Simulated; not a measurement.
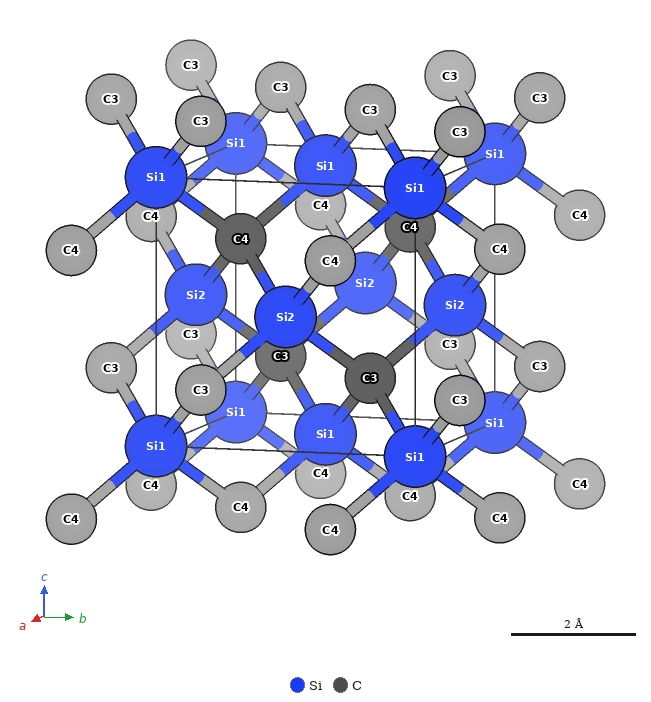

*The structure (ball-and-stick view of the cell 2 times as large as that of the calculation, set on its symmetry axes, seen slightly off an axis; neighbours outside the cell are drawn fainter; atoms are numbered from 1 in the order of the input).*

Near neighbours in the crystal (not all of them lie inside the picture): Si has 4 C at 1.90 Å; C has 4 Si at 1.90 Å.

**Single-point calculation of SiC**

SiC (4 atoms in the cell), computed with DFT, PBE, PAW with the program's default frozen-core files, scalar-relativistic, no spin polarisation.

It belongs to a series of runs on one base structure; here: bulk in the slab's orientation, PAW files. Figures and captions count atoms from 1; the log counts them from 0 in places.

**Input file**
```yaml
crystal:
  lattice:
    - [-2.1898574504, 2.1898574504, 0.0]
    - [0.0, 0.0, 4.3797149007]
    - [2.1898574504, 2.1898574504, 0.0]
  atoms:
    - { symbol: Si, position: [0.0, 0.0, 0.0] }
    - { symbol: Si, position: [0.5, 0.5, 0.5] }
    - { symbol: C, position: [0.0, 0.25, 0.5] }
    - { symbol: C, position: [0.5, 0.75, 0.0] }
kpoints:
  mp_grid: { grid: [8, 6, 8] }
scf:
  occupations: { method: fermi_dirac, width: 0.02 }
hamiltonian:
  xc: pbe
  pseudopotentials: { kind: paw }
output:
  forces: true
  stress: true
  eigenvalues: true
```

Launch command:
```bash
dft run input.yaml --threads 1 --pin off --max-ram 3584MiB --backend cpu --events-out ev --progress --plain --runs-dir out
```

**The program's output**
```
Engine: dft, x86_64-unknown-linux-gnu
Pseudopotentials: kind: paw
Pseudopotential: Si, paw, valence charge 4, recommended cutoff 420 eV (normal), Si.paw
Pseudopotential: C, paw, valence charge 4, recommended cutoff 420 eV (normal), C.paw
Functional definition: PBE
  parameter kappa = 0.804
  parameter beta = 0.06672455060314922
  exchange = pbe_x(kappa = kappa, mu = beta*pi^2/3)
  correlation = pbe_c(beta = beta)
Crystal: 4 atoms, lattice volume = 42.006 Å³
Basis set: ecut = 420 eV, 823 PW (Γ), exchange–correlation on 48×60×48 points (8 copies of the dense FFT grid, shifted against one another)
Bands: 12, of which v1, the nominal top of the filled ones, is band 8 counted from 1 (7 counted from 0)
Symmetry: 16 space group operations
Space group: F-43m (ITA 216), of the structure as read, at distance tolerance 3.5e-5 Å
k-points: 60 of 384 (time reversal used)
Non-local potential: Si, projectors of the file, l = 0: 2, l = 1: 2, l = 2: 2
Non-local potential: C, projectors of the file, l = 0: 2, l = 1: 2, l = 2: 1
PAW form: soft (Blöchl's): semilocal exchange-correlation on the pseudo side does not see the compensation charge
PAW one-centre angular grid: Si, 110 points (default); XC on 64 Gauss nodes
PAW one-centre angular grid: C, 110 points (default); XC on 64 Gauss nodes
Initial density: superposition of atomic densities (neutral atoms: chi_scale 0, normalization atom), corrected by the library's trained network
Initial wavefunctions: pseudopotential atomic-orbital guess
Functional: x = pbe(κ = 0.804, μ = 0.2195149727645171), c = pbe(β = 0.06672455060314922)
SCF iter   1: F=—  HF=-1774.319617 eV  |F-HF|=—  |Δ(HF+E_count)|=         —  Δρ=2.33e-3  dr2=2.40e-3  ethr=1.77e-3  ⟨swp⟩=5.8  Hψ=4889  notcnv=0
preconditioner: auto → none  [insulator: Δε(μ)=1.348 eV  Ē_g=11.870 eV  σ=0.020 eV  W_gap=1.00  n_scr=6 (ndim 8)  ℏωp=22.9 eV  f_vac=0.000  D(μ)=0.00/eV (n_scr^D=0)  ε∞_Penn≈4.7]
SCF iter   2: F=—  HF=-1774.319656 eV  |F-HF|=—  |Δ(HF+E_count)|=   3.86e-5  Δρ=8.22e-4  dr2=1.76e-4  ethr=1.50e-5  ⟨swp⟩=2.1  Hψ=1880  notcnv=0
SCF iter   3: F=—  HF=-1774.319679 eV  |F-HF|=—  |Δ(HF+E_count)|=   2.34e-5  Δρ=3.49e-4  dr2=1.33e-5  ethr=1.10e-6  ⟨swp⟩=2.0  Hψ=1096  notcnv=0
SCF iter   4: F=—  HF=-1774.319732 eV  |F-HF|=—  |Δ(HF+E_count)|=   5.26e-5  Δρ=3.90e-5  dr2=3.72e-7  ethr=8.34e-8  ⟨swp⟩=2.0  Hψ=1154  notcnv=0
iter 5 did not close the SCF: its close was put off for the readings that it lacked (scf_convergence_deferred on its scf_iter line)
SCF iter   5: F=-1774.319733 eV  HF=-1774.319733 eV  |F-HF|=5.30e-9  |Δ(HF+E_count)|=   5.34e-7  Δρ=3.41e-6  dr2=2.15e-9  ethr=2.33e-9  ⟨swp⟩=2.0  Hψ=1192  notcnv=0
SCF iter   6: F=-1774.319733 eV  HF=-1774.319733 eV  |F-HF|=1.27e-10  |Δ(HF+E_count)|=   5.88e-9  Δρ=4.57e-7  dr2=3.53e-11  ethr=1.34e-11  ⟨swp⟩=1.4  Hψ=2173  notcnv=0
SCF 1 converged in 6 iterations: F = -1774.319733 eV  dr2 = 3.53e-11
  greatest PAW one-centre occupation: 0.643 electrons in one spin orbital (limit 2), on the C atom at site 3 (counted from 0), in its partial waves of l = 0
SCF converged after 6 iterations
Free energy (F): -1774.319733 eV
Harris-Foulkes:  -1774.319733 eV  (|F-HF|=1.27e-10)
Internal energy: -1774.319733 eV  (E = F + TS)
E sigma→0 (E₀):  -1774.319733 eV
Fermi energy:    9.982979 eV
--- Per-component energies (eV) ---
  E_band       = 55.021894
  E_kinetic    = 269.841903
  E_local      = -210.637912  (includes V_loc(G=0)·N_el)
  E_nonlocal   = 103.327173
  E_hartree    = 64.410760
  E_xc         = -210.474821
  E_vxc        = -218.047527  (∫ρ·V_xc dr)
  E_paw        = -1224.043249  (= ΣΔE_a)
  E_vpaw       = -18.283285  (= ΣTr[D̂ρ^β])
  E_aug_tail   = 0.000023  (compensation charges beyond the density's cutoff)
  E_ewald      = -566.743609
  E_smearing   = -0.000000  (= −TS)
  E_closure    = 0.000000  (closes the sum)
  Σ components = -1774.319733   (vs F -1774.319733, Δ=0.00e0)
--- Forces (eV/Å), atoms counted from 1 ---
  atom   1  Si     0.00000000     0.00000000    -0.00000000
  atom   2  Si     0.00000000    -0.00000000    -0.00000000
  atom   3  C      0.00000000     0.00000000     0.00000000
  atom   4  C      0.00000000     0.00000000     0.00000000
  max |Σ_I F_I| component: 1.30e-16 eV/Å
--- Stress (GPa, compression-positive) ---
        0.012681      -0.000000      -0.000000
        0.000000       0.012681       0.000000
       -0.000000       0.000000      -0.012677
  P = ⅓ Tr σ = 0.0042 GPa (0.042 kbar)
--- Band table (eV; the first three rows and the last of 60) ---
  k-point 0: bands = ["-5.9942", "-1.0453", "1.5422", "6.1361", "6.1361", "9.2932", "9.2932", "9.2932", "10.6659", "13.5667", "15.3331", "16.4999"]
  k-point 1: bands = ["-5.7930", "-0.9963", "1.6964", "5.1176", "6.2869", "8.3825", "8.8904", "9.2695", "11.3948", "14.5372", "15.7424", "16.4350"]
  k-point 2: bands = ["-5.1981", "-1.0502", "2.0542", "3.8258", "6.6073", "6.7210", "7.8109", "9.1340", "12.3893", "16.2603", "16.4343", "16.9571"]
  k-point 59: bands = ["-0.8221", "-0.8221", "2.2912", "2.2912", "4.3734", "4.3734", "4.6656", "4.6656", "14.4804", "14.4804", "18.5860", "18.5860"]
```

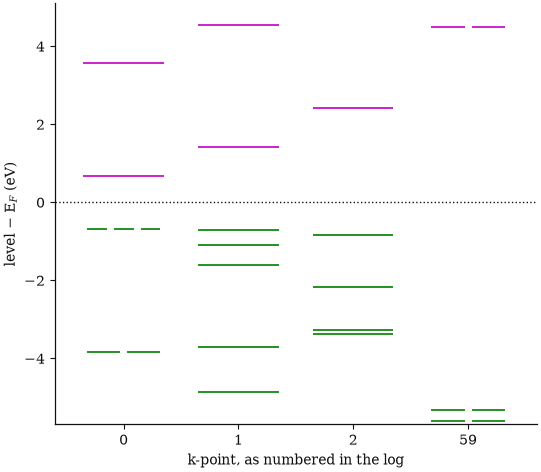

*Kohn–Sham levels near the Fermi level (dotted) at the few k-points that the log prints; levels within 0.02 eV of each other stand side by side.*

Among these points the highest filled and lowest empty levels are 1.37 eV apart, which is the gap on the mesh.

**Results in brief**

| quantity | value |
| --- | --- |
| outcome | converged |
| space group (tolerance 0.01 Å) | F-43m (216) |
| electrons treated | 16 |
| free energy | −1774.3197 eV |
| Fermi energy | 9.983 eV |
| gap on the k-point mesh | 1.37 eV |
| pressure | 0.00 GPa |
| largest force (length of the vector) | under 0.001 eV/Å |
| hardware | 1 thread of Intel Xeon (Sapphire Rapids), 32 GiB of memory available, shared host |
| wall time | 1.8 s |
| peak memory | 0.37 GiB |
